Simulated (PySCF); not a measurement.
## Electronic structure of C3H13AlBNO2 in real space

Input

```
{"job": {"kind": "uv", "xc": "PBE0", "basis": "def2-SVPD", "ip": true}, "charge": 0, "multiplicity": 1}
C     -1.322581     1.030705     1.245829
N     -0.511617     0.421679     0.199708
C     -1.090954     0.691971    -1.110905
Al    -0.594861    -1.866078     0.602450
C      0.885078     0.852355     0.264963
B      1.784335    -0.195303    -0.497447
O      1.124629    -1.377233    -0.709166
O      3.069321    -0.075349    -0.892099
H     -1.359334     2.131539     1.140724
H     -0.905993     0.769165     2.228386
H     -2.342427     0.625042     1.191282
H     -0.491235     0.212597    -1.897838
H     -2.104499     0.269243    -1.150247
H     -1.141796     1.778632    -1.317176
H     -0.216612    -3.345094     0.031676
H      0.081462    -1.562783     2.040179
H     -2.185124    -1.639565     0.386305
H      1.015720     1.904581    -0.059983
H      1.204460     0.808298     1.322044
H      1.616301    -2.145382    -1.026962
H      3.462039     0.782258    -0.704186
```

Command:

```sh
OMP_NUM_THREADS=1 python probes_run.py task.json out
```

Geometry: PBE0-D3(BJ)/def2-SVP.

Method: PySCF 2.14.0, PBE0/def2-SVPD, SCF density, gas phase.

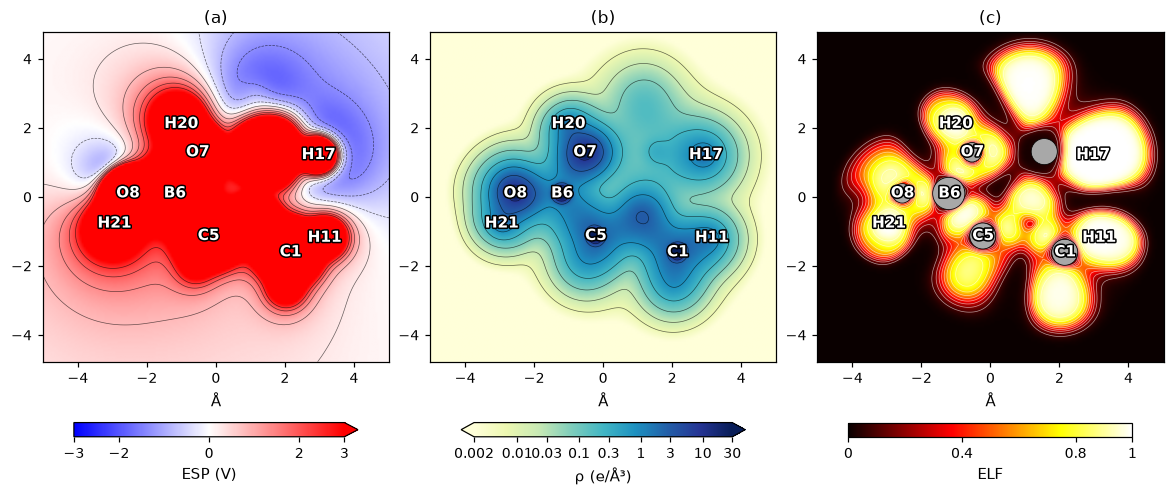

Figure 1. (a) electrostatic potential; (b) total electron density; (c) ELF on the plane of atoms C5, B6 and O7. Grey discs cover the atomic cores in the ELF map.

What do the fields say about this system?

Answer. The plane passes through C, B, O and H nuclei.
B–O (1.35 Å): ρ at the midpoint is about 2.2 e/Å³; the ELF peaks at about 0.90 between the atoms: a short, strongly polar bond.
C–B (1.58 Å): ρ is about 1.4 e/Å³ halfway; the ELF peaks at about 1 between the atoms, as expected for a shared electron pair.
O–H (0.96 Å): the density is about 3.7 e/Å³ at the midpoint; the ELF climbs to about 1 towards the hydrogen, as it does in any bond to H; a covalent bond by its length.
C–H (1.10 Å): ρ is about 2 e/Å³ halfway; the ELF climbs to about 1 towards the hydrogen (an ordinary covalent bond to hydrogen).
The ELF also peaks beside O8, away from the bonds: lone-pair regions.
In this plane, outside the dense part of the molecule, the potential is most negative (−1.8 V) near H15, which lies off the plane.

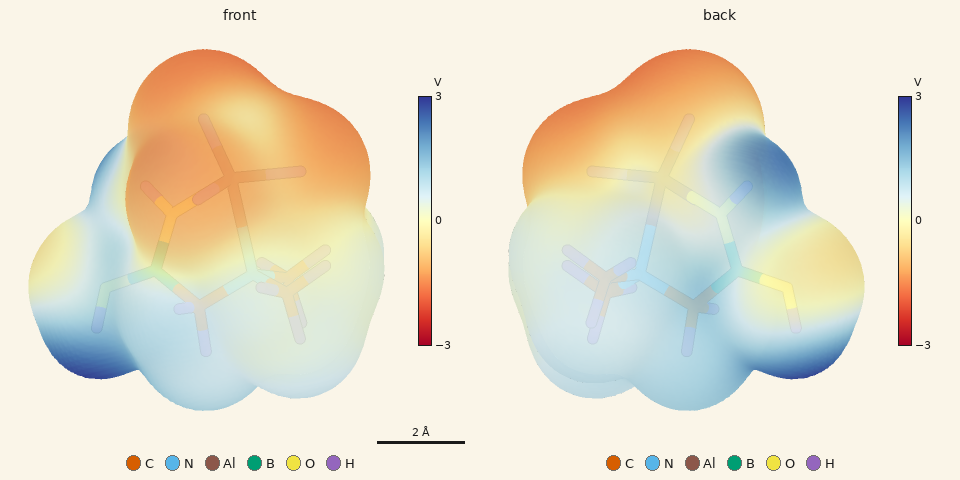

Figure 2. The electrostatic potential painted on the density surface at 0.001 e/bohr³, seen from the front and from behind; the colour scale runs from red (negative) to blue (positive).

Describe the electrostatic potential map.

Answer. The most negative region (about −1.6 V, or −37 kcal/mol for a unit charge) lies over H15, the most positive (about +2.8 V, or +65 kcal/mol for a unit charge) over H21.

Time and hardware: the TDDFT PBE0/def2-SVPD run behind this (21 atoms in its input) took 6.3 min on one thread of Arm Neoverse V1, with a peak memory of 1.1 GiB. The host was shared with other jobs, which can slow a run.
